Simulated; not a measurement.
# Cl3FH3HfN: the cost of one run

All numbers below are computed with an electronic-structure code (RKS PBE/def2-SVP).

### 1 The starting structure

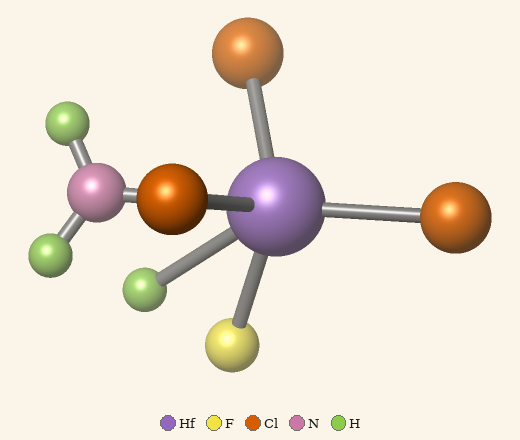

The starting structure, seen from a chosen angle (hafnium purple, fluorine yellow, chlorine orange, nitrogen pink, hydrogen green).

Structure file:

```xyz
9

Hf    0.0000    0.0000    0.0000
F     0.0000    0.0000    2.3300
Cl    2.3764    0.0000   -0.8392
Cl   -1.1869    2.0563   -0.8392
Cl   -1.1869   -2.0563   -0.8392
N    -2.3820    0.0000    0.7915
H    -3.1020   -0.6071    0.3052
H    -2.6678    0.6071    1.6120
H    -1.3611    0.0000    1.9863
```

### 2 Pulling towards end A

Springs on the bonds that form and break draw the guess towards this end; the thresholds are loose.

The input, input.yaml:

```yaml
crystal:
  periodic: [false, false, false]
  atoms:
    - { symbol: Hf, position_ang: [0.0, 0.0, 0.0] }
    - { symbol: F, position_ang: [0.0, 0.0, 2.33] }
    - { symbol: Cl, position_ang: [2.3764, 0.0, -0.8392] }
    - { symbol: Cl, position_ang: [-1.1869, 2.0563, -0.8392] }
    - { symbol: Cl, position_ang: [-1.1869, -2.0563, -0.8392] }
    - { symbol: "N", position_ang: [-2.382, 0.0, 0.7915] }
    - { symbol: H, position_ang: [-3.102, -0.6071, 0.3052] }
    - { symbol: H, position_ang: [-2.6678, 0.6071, 1.612] }
    - { symbol: H, position_ang: [-1.3611, 0.0, 1.9863] }
basis:
  gaussian: { orbitals: def2-SVP }
hamiltonian:
  xc: pbe
relax:
  f_tol: 0.15
  max_steps: 25
  restrain:
    - { distance: [0, 5], at: 3.41, k: 30.0 }
    - { distance: [8, 1], at: 2.12, k: 30.0 }
    - { distance: [0, 1], at: 1.98, k: 30.0 }
    - { distance: [8, 5], at: 1.06, k: 30.0 }
```

Launch:

```console
$ dft run input.yaml --threads 4 --pin off --max-ram 5120MiB --backend cpu --events-out ev --progress --plain --runs-dir out
```

What time and memory should one allow on 4 threads of Arm Neoverse V1, shared host?

About 23 s, with a peak of 0.2 GiB.
